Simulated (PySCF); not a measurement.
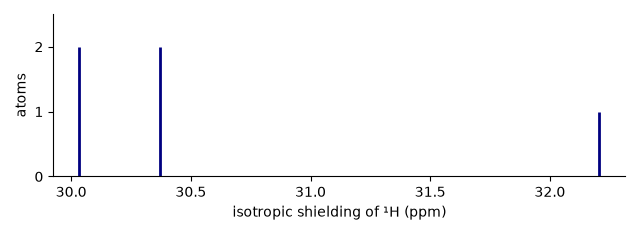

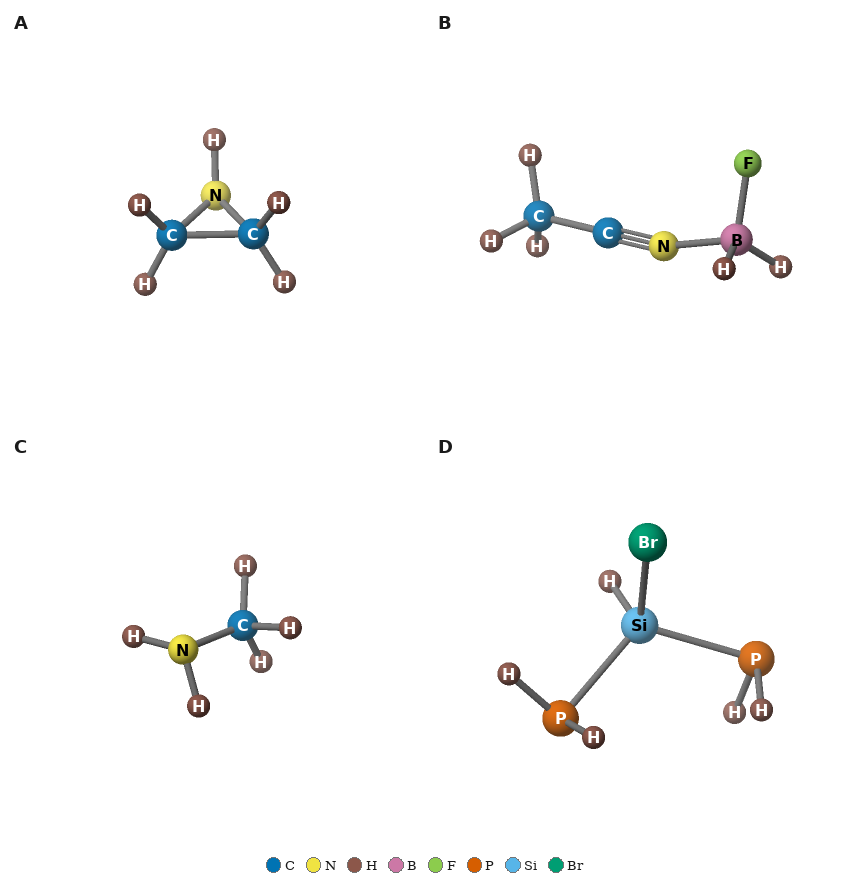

The sticks are computed shieldings of one of the molecules, for one fixed geometry (GFN2-xTB) without averaging over rotations. Low shielding means a high chemical shift. Method: GIAO PBE0/pcSseg-1 NMR shielding, non-relativistic, gas phase (PySCF 2.14.0).

### Match the spectrum to a structure.

A, `C1CN1`. Its 5 H atoms give lines at 30.03 (2 atoms), 30.37 (2 atoms), 32.21 ppm.

The geometry is semi-empirical. Around Br, P, Si such bond lengths and angles can be off by a tenth of an ångström or more and by several degrees, and values that hang on the shape move with them.

Time and hardware: 4 timed runs behind this (PBE0/pcSseg-1 NMR shielding; inputs of 7 to 10 atoms) took 5.7 to 39 s of wall time each, on one thread (processor not recorded).
